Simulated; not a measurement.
# Molecular dynamics, with input and output: GeH4O (part 1 of 4)

- system: GeH4O
- method: RKS PBE/def2-SVP

It belongs to a series of runs on one base structure; here: dynamics from the highest image of the converged band. Figures and captions count atoms from 1; the log counts them from 0 in places.

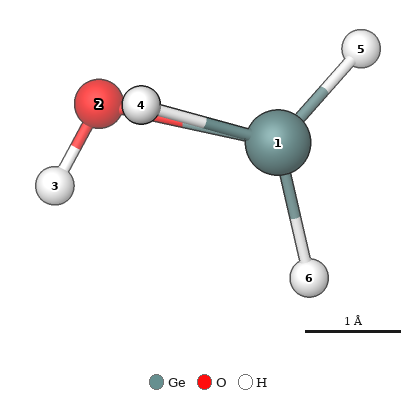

**Figure 1.** The starting structure (ball-and-stick view, seen at a tilt; atoms are numbered from 1 in the order of the input). Sticks mark near contacts. Bond lengths as drawn: Ge–H 1.56 to 1.63 Å, Ge–O 2.06 Å and H–O 0.98 Å.

The input
```yaml
crystal:
  periodic: [false, false, false]
  atoms:
    - { symbol: Ge, position_ang: [0.188645, 0.006901, -0.342786] }
    - { symbol: O, position_ang: [0.694511, 0.240601, 1.638558] }
    - { symbol: H, position_ang: [0.636576, -0.651733, 2.042367] }
    - { symbol: H, position_ang: [1.562399, -0.019219, 0.526535] }
    - { symbol: H, position_ang: [-0.647167, 1.303338, -0.605021] }
    - { symbol: H, position_ang: [-0.861764, -1.161289, -0.333251] }
basis:
  gaussian: { orbitals: def2-SVP }
hamiltonian:
  xc: pbe
md:
  timestep: 0.5
  n_steps: 200
  ensemble: nve
  temperature: 100.0
  initial_velocities: maxwell_boltzmann
  seed: 4297
```

Hardware: 1 thread of Arm Neoverse V2, 24 GiB of memory available, shared host.

Command:
```bash
dft run input.yaml --threads 1 --pin off --max-ram 2048MiB --backend cpu --events-out ev --progress --plain --runs-dir out
```

Log
```
Engine: dft, aarch64-unknown-linux-gnu
Functional definition: PBE
  parameter kappa = 0.804
  parameter beta = 0.06672455060314922
  exchange = pbe_x(kappa = kappa, mu = beta*pi^2/3)
  correlation = pbe_c(beta = beta)
726 factors; their error is unknown
mean field evaluation 1: about -58601.9918 eV, gradient 6.0e1 eV
mean field evaluation 2: about -58512.8260 eV, gradient 1.8e2 eV
mean field evaluation 4: about -58607.5623 eV, gradient 2.0e1 eV
mean field evaluation 8: about -58608.6262 eV, gradient 1.6e-1 eV
mean field evaluation 16: about -58608.5829 eV, gradient 9.0e-5 eV
mean field -58608.58293672 eV, -2153.8256966001 hartree, gradient 3.5e-5 eV, S^2 0.000000; 0 other end points of the search recorded, 0 dependent functions left out
the calculation of the forces begins
reference -58608.58296604 eV, -2153.8256976775 hartree; 22, 22 occupied and 44, 44 virtual orbitals, 726 factors
md step     0: t =     0.00 fs  T =   100.0 K  F+E_penalty+E_count = -58608.58293672 eV  E_kin = 0.051704 eV  conserved = -58608.53123272 eV  (26 SCF iters)
these checks for a lower state are left out or cut short: starts, cluster_reference, orbital_swaps, neighbouring_geometries, increment
726 factors; their error is unknown
mean field -58608.58223577 eV, -2153.8256708407 hartree, gradient 1.4e-5 eV, S^2 0.000000; 0 other end points of the search recorded, 0 dependent functions left out
the calculation of the forces begins
reference -58608.58226511 eV, -2153.8256719189 hartree; 22, 22 occupied and 44, 44 virtual orbitals, 726 factors
md step     1: t =     0.50 fs  T =    98.7 K  F+E_penalty+E_count = -58608.58223577 eV  E_kin = 0.051007 eV  conserved = -58608.53122896 eV  (28 SCF iters)
[... from here on the SCF iterations and repeated set-up lines of each step are left out, up to the last step ...]
md step     2: t =     1.00 fs  T =    94.8 K  F+E_penalty+E_count = -58608.58024700 eV  E_kin = 0.049034 eV  conserved = -58608.53121311 eV  (28 SCF iters)
md step     3: t =     1.50 fs  T =    89.0 K  F+E_penalty+E_count = -58608.57722901 eV  E_kin = 0.046041 eV  conserved = -58608.53118813 eV  (28 SCF iters)
md step     4: t =     2.00 fs  T =    82.0 K  F+E_penalty+E_count = -58608.57357005 eV  E_kin = 0.042408 eV  conserved = -58608.53116159 eV  (28 SCF iters)
md step     5: t =     2.50 fs  T =    74.6 K  F+E_penalty+E_count = -58608.56969471 eV  E_kin = 0.038557 eV  conserved = -58608.53113774 eV  (28 SCF iters)
md step     6: t =     3.00 fs  T =    67.4 K  F+E_penalty+E_count = -58608.56598453 eV  E_kin = 0.034864 eV  conserved = -58608.53112019 eV  (28 SCF iters)
md step     7: t =     3.50 fs  T =    61.1 K  F+E_penalty+E_count = -58608.56272012 eV  E_kin = 0.031610 eV  conserved = -58608.53111021 eV  (28 SCF iters)
md step     8: t =     4.00 fs  T =    56.0 K  F+E_penalty+E_count = -58608.56006164 eV  E_kin = 0.028955 eV  conserved = -58608.53110683 eV  (28 SCF iters)
md step     9: t =     4.50 fs  T =    52.1 K  F+E_penalty+E_count = -58608.55806437 eV  E_kin = 0.026957 eV  conserved = -58608.53110763 eV  (28 SCF iters)
md step    10: t =     5.00 fs  T =    49.5 K  F+E_penalty+E_count = -58608.55671531 eV  E_kin = 0.025605 eV  conserved = -58608.53111061 eV  (28 SCF iters)
md step    11: t =     5.50 fs  T =    48.1 K  F+E_penalty+E_count = -58608.55596677 eV  E_kin = 0.024852 eV  conserved = -58608.53111478 eV  (28 SCF iters)
md step    12: t =     6.00 fs  T =    47.6 K  F+E_penalty+E_count = -58608.55574996 eV  E_kin = 0.024629 eV  conserved = -58608.53112105 eV  (28 SCF iters)
md step    13: t =     6.50 fs  T =    48.0 K  F+E_penalty+E_count = -58608.55596094 eV  E_kin = 0.024830 eV  conserved = -58608.53113122 eV  (28 SCF iters)
md step    14: t =     7.00 fs  T =    48.9 K  F+E_penalty+E_count = -58608.55643316 eV  E_kin = 0.025287 eV  conserved = -58608.53114624 eV  (28 SCF iters)
md step    15: t =     7.50 fs  T =    49.8 K  F+E_penalty+E_count = -58608.55692479 eV  E_kin = 0.025759 eV  conserved = -58608.53116573 eV  (28 SCF iters)
md step    16: t =     8.00 fs  T =    50.2 K  F+E_penalty+E_count = -58608.55713826 eV  E_kin = 0.025955 eV  conserved = -58608.53118337 eV  (28 SCF iters)
md step    17: t =     8.50 fs  T =    49.5 K  F+E_penalty+E_count = -58608.55679178 eV  E_kin = 0.025597 eV  conserved = -58608.53119482 eV  (28 SCF iters)
md step    18: t =     9.00 fs  T =    47.4 K  F+E_penalty+E_count = -58608.55569932 eV  E_kin = 0.024504 eV  conserved = -58608.53119580 eV  (26 SCF iters)
md step    19: t =     9.50 fs  T =    43.8 K  F+E_penalty+E_count = -58608.55383978 eV  E_kin = 0.022655 eV  conserved = -58608.53118508 eV  (27 SCF iters)
md step    20: t =    10.00 fs  T =    39.1 K  F+E_penalty+E_count = -58608.55137816 eV  E_kin = 0.020214 eV  conserved = -58608.53116453 eV  (28 SCF iters)
md step    21: t =    10.50 fs  T =    33.8 K  F+E_penalty+E_count = -58608.54863233 eV  E_kin = 0.017493 eV  conserved = -58608.53113933 eV  (28 SCF iters)
md step    22: t =    11.00 fs  T =    28.8 K  F+E_penalty+E_count = -58608.54599537 eV  E_kin = 0.014880 eV  conserved = -58608.53111546 eV  (29 SCF iters)
md step    23: t =    11.50 fs  T =    24.7 K  F+E_penalty+E_count = -58608.54384358 eV  E_kin = 0.012746 eV  conserved = -58608.53109748 eV  (23 SCF iters)
md step    24: t =    12.00 fs  T =    22.0 K  F+E_penalty+E_count = -58608.54246069 eV  E_kin = 0.011373 eV  conserved = -58608.53108801 eV  (23 SCF iters)
md step    25: t =    12.50 fs  T =    21.1 K  F+E_penalty+E_count = -58608.54199772 eV  E_kin = 0.010911 eV  conserved = -58608.53108669 eV  (22 SCF iters)
md step    26: t =    13.00 fs  T =    22.0 K  F+E_penalty+E_count = -58608.54247804 eV  E_kin = 0.011387 eV  conserved = -58608.53109083 eV  (21 SCF iters)
md step    27: t =    13.50 fs  T =    24.6 K  F+E_penalty+E_count = -58608.54383894 eV  E_kin = 0.012742 eV  conserved = -58608.53109673 eV  (22 SCF iters)
md step    28: t =    14.00 fs  T =    28.8 K  F+E_penalty+E_count = -58608.54598896 eV  E_kin = 0.014888 eV  conserved = -58608.53110141 eV  (22 SCF iters)
md step    29: t =    14.50 fs  T =    34.3 K  F+E_penalty+E_count = -58608.54885401 eV  E_kin = 0.017750 eV  conserved = -58608.53110403 eV  (28 SCF iters)
md step    30: t =    15.00 fs  T =    41.2 K  F+E_penalty+E_count = -58608.55238988 eV  E_kin = 0.021284 eV  conserved = -58608.53110636 eV  (28 SCF iters)
md step    31: t =    15.50 fs  T =    49.2 K  F+E_penalty+E_count = -58608.55655583 eV  E_kin = 0.025444 eV  conserved = -58608.53111185 eV  (28 SCF iters)
md step    32: t =    16.00 fs  T =    58.3 K  F+E_penalty+E_count = -58608.56126430 eV  E_kin = 0.030142 eV  conserved = -58608.53112259 eV  (28 SCF iters)
md step    33: t =    16.50 fs  T =    68.1 K  F+E_penalty+E_count = -58608.56634424 eV  E_kin = 0.035205 eV  conserved = -58608.53113900 eV  (28 SCF iters)
md step    34: t =    17.00 fs  T =    78.1 K  F+E_penalty+E_count = -58608.57154359 eV  E_kin = 0.040387 eV  conserved = -58608.53115689 eV  (28 SCF iters)
md step    35: t =    17.50 fs  T =    87.8 K  F+E_penalty+E_count = -58608.57659014 eV  E_kin = 0.045420 eV  conserved = -58608.53116987 eV  (28 SCF iters)
md step    36: t =    18.00 fs  T =    96.9 K  F+E_penalty+E_count = -58608.58128940 eV  E_kin = 0.050117 eV  conserved = -58608.53117212 eV  (28 SCF iters)
md step    37: t =    18.50 fs  T =   105.3 K  F+E_penalty+E_count = -58608.58562015 eV  E_kin = 0.054462 eV  conserved = -58608.53115850 eV  (27 SCF iters)
md step    38: t =    19.00 fs  T =   113.5 K  F+E_penalty+E_count = -58608.58980059 eV  E_kin = 0.058670 eV  conserved = -58608.53113067 eV  (26 SCF iters)
md step    39: t =    19.50 fs  T =   122.2 K  F+E_penalty+E_count = -58608.59428651 eV  E_kin = 0.063196 eV  conserved = -58608.53109081 eV  (27 SCF iters)
md step    40: t =    20.00 fs  T =   132.8 K  F+E_penalty+E_count = -58608.59972541 eV  E_kin = 0.068681 eV  conserved = -58608.53104412 eV  (27 SCF iters)
md step    41: t =    20.50 fs  T =   146.8 K  F+E_penalty+E_count = -58608.60687365 eV  E_kin = 0.075878 eV  conserved = -58608.53099611 eV  (27 SCF iters)
md step    42: t =    21.00 fs  T =   165.5 K  F+E_penalty+E_count = -58608.61650957 eV  E_kin = 0.085558 eV  conserved = -58608.53095112 eV  (27 SCF iters)
md step    43: t =    21.50 fs  T =   190.4 K  F+E_penalty+E_count = -58608.62936607 eV  E_kin = 0.098455 eV  conserved = -58608.53091120 eV  (26 SCF iters)
md step    44: t =    22.00 fs  T =   222.8 K  F+E_penalty+E_count = -58608.64609821 eV  E_kin = 0.115221 eV  conserved = -58608.53087676 eV  (26 SCF iters)
md step    45: t =    22.50 fs  T =   263.9 K  F+E_penalty+E_count = -58608.66728395 eV  E_kin = 0.136438 eV  conserved = -58608.53084622 eV  (26 SCF iters)
md step    46: t =    23.00 fs  T =   314.5 K  F+E_penalty+E_count = -58608.69344986 eV  E_kin = 0.162632 eV  conserved = -58608.53081820 eV  (26 SCF iters)
md step    47: t =    23.50 fs  T =   375.8 K  F+E_penalty+E_count = -58608.72509743 eV  E_kin = 0.194305 eV  conserved = -58608.53079253 eV  (26 SCF iters)
md step    48: t =    24.00 fs  T =   448.6 K  F+E_penalty+E_count = -58608.76271062 eV  E_kin = 0.231940 eV  conserved = -58608.53077098 eV  (26 SCF iters)
md step    49: t =    24.50 fs  T =   533.8 K  F+E_penalty+E_count = -58608.80673386 eV  E_kin = 0.275977 eV  conserved = -58608.53075705 eV  (24 SCF iters)
md step    50: t =    25.00 fs  T =   632.0 K  F+E_penalty+E_count = -58608.85752747 eV  E_kin = 0.326774 eV  conserved = -58608.53075380 eV  (24 SCF iters)
md step    51: t =    25.50 fs  T =   743.8 K  F+E_penalty+E_count = -58608.91532560 eV  E_kin = 0.384563 eV  conserved = -58608.53076266 eV  (24 SCF iters)
md step    52: t =    26.00 fs  T =   869.2 K  F+E_penalty+E_count = -58608.98021960 eV  E_kin = 0.449437 eV  conserved = -58608.53078306 eV  (24 SCF iters)
md step    53: t =    26.50 fs  T =  1008.4 K  F+E_penalty+E_count = -58609.05217295 eV  E_kin = 0.521359 eV  conserved = -58608.53081397 eV  (24 SCF iters)
md step    54: t =    27.00 fs  T =  1160.8 K  F+E_penalty+E_count = -58609.13104551 eV  E_kin = 0.600190 eV  conserved = -58608.53085597 eV  (24 SCF iters)
md step    55: t =    27.50 fs  T =  1326.2 K  F+E_penalty+E_count = -58609.21658916 eV  E_kin = 0.685675 eV  conserved = -58608.53091418 eV  (24 SCF iters)
md step    56: t =    28.00 fs  T =  1503.5 K  F+E_penalty+E_count = -58609.30838130 eV  E_kin = 0.777384 eV  conserved = -58608.53099743 eV  (24 SCF iters)
md step    57: t =    28.50 fs  T =  1691.5 K  F+E_penalty+E_count = -58609.40569777 eV  E_kin = 0.874582 eV  conserved = -58608.53111537 eV  (24 SCF iters)
md step    58: t =    29.00 fs  T =  1887.8 K  F+E_penalty+E_count = -58609.50736438 eV  E_kin = 0.976090 eV  conserved = -58608.53127466 eV  (23 SCF iters)
md step    59: t =    29.50 fs  T =  2089.2 K  F+E_penalty+E_count = -58609.61165147 eV  E_kin = 1.080177 eV  conserved = -58608.53147443 eV  (26 SCF iters)
md step    60: t =    30.00 fs  T =  2291.1 K  F+E_penalty+E_count = -58609.71627319 eV  E_kin = 1.184573 eV  conserved = -58608.53170016 eV  (23 SCF iters)
md step    61: t =    30.50 fs  T =  2488.4 K  F+E_penalty+E_count = -58609.81853767 eV  E_kin = 1.286603 eV  conserved = -58608.53193439 eV  (23 SCF iters)
md step    62: t =    31.00 fs  T =  2675.7 K  F+E_penalty+E_count = -58609.91559103 eV  E_kin = 1.383436 eV  conserved = -58608.53215529 eV  (23 SCF iters)
md step    63: t =    31.50 fs  T =  2847.7 K  F+E_penalty+E_count = -58610.00471555 eV  E_kin = 1.472372 eV  conserved = -58608.53234365 eV  (24 SCF iters)
md step    64: t =    32.00 fs  T =  3000.0 K  F+E_penalty+E_count = -58610.08360096 eV  E_kin = 1.551112 eV  conserved = -58608.53248854 eV  (24 SCF iters)
md step    65: t =    32.50 fs  T =  3129.2 K  F+E_penalty+E_count = -58610.15051519 eV  E_kin = 1.617929 eV  conserved = -58608.53258581 eV  (24 SCF iters)
md step    66: t =    33.00 fs  T =  3233.3 K  F+E_penalty+E_count = -58610.20436483 eV  E_kin = 1.671726 eV  conserved = -58608.53263851 eV  (24 SCF iters)
md step    67: t =    33.50 fs  T =  3311.2 K  F+E_penalty+E_count = -58610.24465391 eV  E_kin = 1.712000 eV  conserved = -58608.53265440 eV  (24 SCF iters)
md step    68: t =    34.00 fs  T =  3362.9 K  F+E_penalty+E_count = -58610.27137439 eV  E_kin = 1.738733 eV  conserved = -58608.53264185 eV  (24 SCF iters)
md step    69: t =    34.50 fs  T =  3389.0 K  F+E_penalty+E_count = -58610.28488111 eV  E_kin = 1.752273 eV  conserved = -58608.53260851 eV  (24 SCF iters)
md step    70: t =    35.00 fs  T =  3390.9 K  F+E_penalty+E_count = -58610.28578894 eV  E_kin = 1.753230 eV  conserved = -58608.53255857 eV  (24 SCF iters)
md step    71: t =    35.50 fs  T =  3370.0 K  F+E_penalty+E_count = -58610.27492190 eV  E_kin = 1.742430 eV  conserved = -58608.53249221 eV  (24 SCF iters)
md step    72: t =    36.00 fs  T =  3328.4 K  F+E_penalty+E_count = -58610.25330313 eV  E_kin = 1.720892 eV  conserved = -58608.53241132 eV  (24 SCF iters)
md step    73: t =    36.50 fs  T =  3268.3 K  F+E_penalty+E_count = -58610.22214304 eV  E_kin = 1.689825 eV  conserved = -58608.53231827 eV  (24 SCF iters)
md step    74: t =    37.00 fs  T =  3192.4 K  F+E_penalty+E_count = -58610.18280825 eV  E_kin = 1.650590 eV  conserved = -58608.53221858 eV  (24 SCF iters)
md step    75: t =    37.50 fs  T =  3103.5 K  F+E_penalty+E_count = -58610.13674758 eV  E_kin = 1.604629 eV  conserved = -58608.53211832 eV  (24 SCF iters)
md step    76: t =    38.00 fs  T =  3004.4 K  F+E_penalty+E_count = -58610.08539882 eV  E_kin = 1.553375 eV  conserved = -58608.53202410 eV  (24 SCF iters)
md step    77: t =    38.50 fs  T =  2897.6 K  F+E_penalty+E_count = -58610.03009213 eV  E_kin = 1.498151 eV  conserved = -58608.53194073 eV  (24 SCF iters)
md step    78: t =    39.00 fs  T =  2785.3 K  F+E_penalty+E_count = -58609.97198187 eV  E_kin = 1.440112 eV  conserved = -58608.53186979 eV  (24 SCF iters)
md step    79: t =    39.50 fs  T =  2669.5 K  F+E_penalty+E_count = -58609.91202510 eV  E_kin = 1.380215 eV  conserved = -58608.53180974 eV  (24 SCF iters)
md step    80: t =    40.00 fs  T =  2551.6 K  F+E_penalty+E_count = -58609.85101117 eV  E_kin = 1.319255 eV  conserved = -58608.53175604 eV  (24 SCF iters)
md step    81: t =    40.50 fs  T =  2432.9 K  F+E_penalty+E_count = -58609.78963250 eV  E_kin = 1.257928 eV  conserved = -58608.53170416 eV  (26 SCF iters)
md step    82: t =    41.00 fs  T =  2314.9 K  F+E_penalty+E_count = -58609.72856186 eV  E_kin = 1.196912 eV  conserved = -58608.53165031 eV  (24 SCF iters)
md step    83: t =    41.50 fs  T =  2198.9 K  F+E_penalty+E_count = -58609.66851268 eV  E_kin = 1.136919 eV  conserved = -58608.53159407 eV  (26 SCF iters)
md step    84: t =    42.00 fs  T =  2086.3 K  F+E_penalty+E_count = -58609.61025083 eV  E_kin = 1.078713 eV  conserved = -58608.53153746 eV  (26 SCF iters)
md step    85: t =    42.50 fs  T =  1978.7 K  F+E_penalty+E_count = -58609.55455671 eV  E_kin = 1.023071 eV  conserved = -58608.53148532 eV  (26 SCF iters)
md step    86: t =    43.00 fs  T =  1877.4 K  F+E_penalty+E_count = -58609.50215321 eV  E_kin = 0.970711 eV  conserved = -58608.53144213 eV  (26 SCF iters)
md step    87: t =    43.50 fs  T =  1783.7 K  F+E_penalty+E_count = -58609.45363779 eV  E_kin = 0.922228 eV  conserved = -58608.53141024 eV  (26 SCF iters)
md step    88: t =    44.00 fs  T =  1698.2 K  F+E_penalty+E_count = -58609.40945117 eV  E_kin = 0.878062 eV  conserved = -58608.53138928 eV  (26 SCF iters)
md step    89: t =    44.50 fs  T =  1621.8 K  F+E_penalty+E_count = -58609.36989348 eV  E_kin = 0.838519 eV  conserved = -58608.53137477 eV  (26 SCF iters)
md step    90: t =    45.00 fs  T =  1554.6 K  F+E_penalty+E_count = -58609.33517717 eV  E_kin = 0.803812 eV  conserved = -58608.53136530 eV  (26 SCF iters)
md step    91: t =    45.50 fs  T =  1497.2 K  F+E_penalty+E_count = -58609.30546125 eV  E_kin = 0.774100 eV  conserved = -58608.53136142 eV  (24 SCF iters)
md step    92: t =    46.00 fs  T =  1449.6 K  F+E_penalty+E_count = -58609.28085020 eV  E_kin = 0.749484 eV  conserved = -58608.53136604 eV  (24 SCF iters)
md step    93: t =    46.50 fs  T =  1411.8 K  F+E_penalty+E_count = -58609.26135543 eV  E_kin = 0.729972 eV  conserved = -58608.53138323 eV  (24 SCF iters)
md step    94: t =    47.00 fs  T =  1383.7 K  F+E_penalty+E_count = -58609.24684306 eV  E_kin = 0.715430 eV  conserved = -58608.53141337 eV  (24 SCF iters)
md step    95: t =    47.50 fs  T =  1364.6 K  F+E_penalty+E_count = -58609.23702090 eV  E_kin = 0.705566 eV  conserved = -58608.53145466 eV  (24 SCF iters)
md step    96: t =    48.00 fs  T =  1353.8 K  F+E_penalty+E_count = -58609.23148642 eV  E_kin = 0.699989 eV  conserved = -58608.53149702 eV  (24 SCF iters)
md step    97: t =    48.50 fs  T =  1350.6 K  F+E_penalty+E_count = -58609.22986294 eV  E_kin = 0.698336 eV  conserved = -58608.53152670 eV  (24 SCF iters)
md step    98: t =    49.00 fs  T =  1354.7 K  F+E_penalty+E_count = -58609.23198304 eV  E_kin = 0.700451 eV  conserved = -58608.53153217 eV  (24 SCF iters)
md step    99: t =    49.50 fs  T =  1366.5 K  F+E_penalty+E_count = -58609.23804260 eV  E_kin = 0.706533 eV  conserved = -58608.53150952 eV  (24 SCF iters)
md step   100: t =    50.00 fs  T =  1387.1 K  F+E_penalty+E_count = -58609.24862935 eV  E_kin = 0.717161 eV  conserved = -58608.53146804 eV  (24 SCF iters)
md step   101: t =    50.50 fs  T =  1417.9 K  F+E_penalty+E_count = -58609.26454725 eV  E_kin = 0.733115 eV  conserved = -58608.53143260 eV  (24 SCF iters)
md step   102: t =    51.00 fs  T =  1460.2 K  F+E_penalty+E_count = -58609.28643127 eV  E_kin = 0.754995 eV  conserved = -58608.53143644 eV  (26 SCF iters)
md step   103: t =    51.50 fs  T =  1513.9 K  F+E_penalty+E_count = -58609.31426287 eV  E_kin = 0.782758 eV  conserved = -58608.53150462 eV  (24 SCF iters)
md step   104: t =    52.00 fs  T =  1577.0 K  F+E_penalty+E_count = -58609.34699387 eV  E_kin = 0.815351 eV  conserved = -58608.53164330 eV  (24 SCF iters)
md step   105: t =    52.50 fs  T =  1645.2 K  F+E_penalty+E_count = -58609.38246726 eV  E_kin = 0.850632 eV  conserved = -58608.53183478 eV  (23 SCF iters)
md step   106: t =    53.00 fs  T =  1713.0 K  F+E_penalty+E_count = -58609.41772002 eV  E_kin = 0.885680 eV  conserved = -58608.53204024 eV  (24 SCF iters)
md step   107: t =    53.50 fs  T =  1774.3 K  F+E_penalty+E_count = -58609.44958932 eV  E_kin = 0.917375 eV  conserved = -58608.53221437 eV  (24 SCF iters)
```

Cost: the PBE/def2-SVP dynamics run behind this (6 atoms in its input) took 3.3 min (wall time) on one thread of Arm Neoverse V2. The machine was shared with other jobs. The program was a development build.
